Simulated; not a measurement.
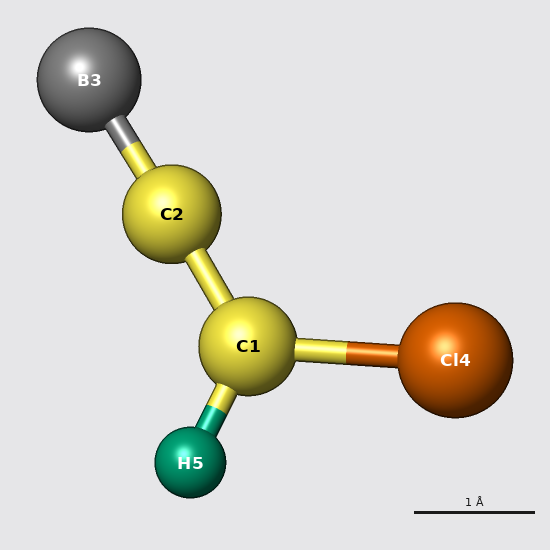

Numbered structure. Charge 0, doublet. Computed geometry: PBE-D4/def2-SVP optimisation. No frequency run is at hand to confirm it as a minimum.

Give the bond lengths.

| bond | length (Å) |
| --- | --- |
| C1–C2 | 1.331 |
| C1–Cl4 | 1.749 |
| C1–H5 | 1.106 |
| C2–B3 | 1.375 |

Cost: the calculation behind this (5 atoms in its input) took 29 s of wall time on 2 threads of Arm Neoverse V1. The host was shared with other jobs. The program was a development build.
